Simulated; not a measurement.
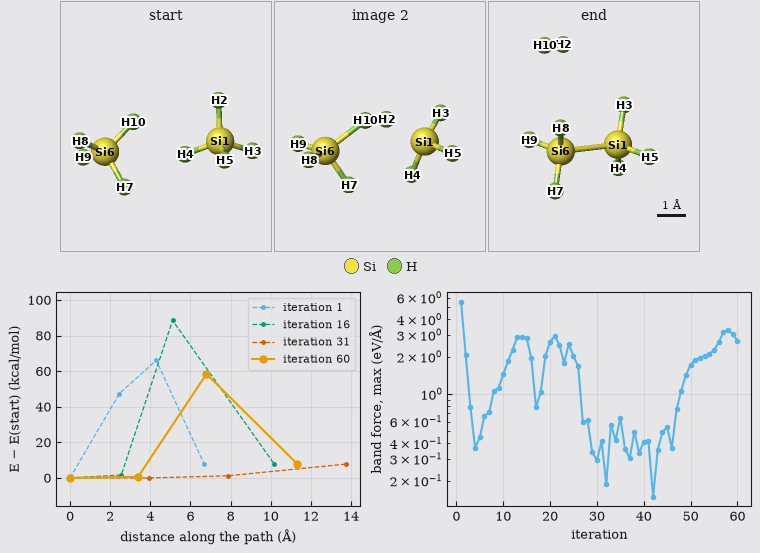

A nudged-elastic-band calculation for Si2H8, made up at the start of SiH₄ and SiH4. Images are numbered from 0 (start) to 3 (end). The plot follows the band through its iterations. A ball-and-stick model, seen at a tilt.

The calculation used RKS B3LYP/def2-SVP. Run with 2 movable images; climbing image; force threshold 0.05 eV/Å; iteration limit 60; starting path through a guess of the saddle point.

Did the band converge, and can the barrier be trusted?

Answer. The result isn't final. The band hadn't converged when the run stopped after 60 iterations. The largest component of the band force went from 5.6 to 2.7 eV/Å. The barrier read from it is provisional: over the last two iterations the highest image moved from 43.9 kcal/mol to 58.4 kcal/mol. So few images resolve the path coarsely. The first iteration put the highest image at 66.1 kcal/mol. Forward barrier 58.4 kcal/mol, backward barrier 50.6 kcal/mol, with image 2 at the top; the reaction energy is +7.8 kcal/mol.

Limits of the set-up: the start holds two separate molecules, 3.4 Å apart at their closest, whose relative position is a soft coordinate and is computed without a dispersion correction.

Run time: the B3LYP/def2-SVP path search behind this (10 atoms in its input) lasted 2 min of wall time on one thread of Intel Xeon 6975P-C (Granite Rapids), with a peak memory of 0.17 GiB. Command: `dft run input.yaml --threads 1 --pin off --max-ram 2048MiB --backend cpu --events-out ev --progress --plain --runs-dir out`. The host was shared with other jobs. The program was a development build.
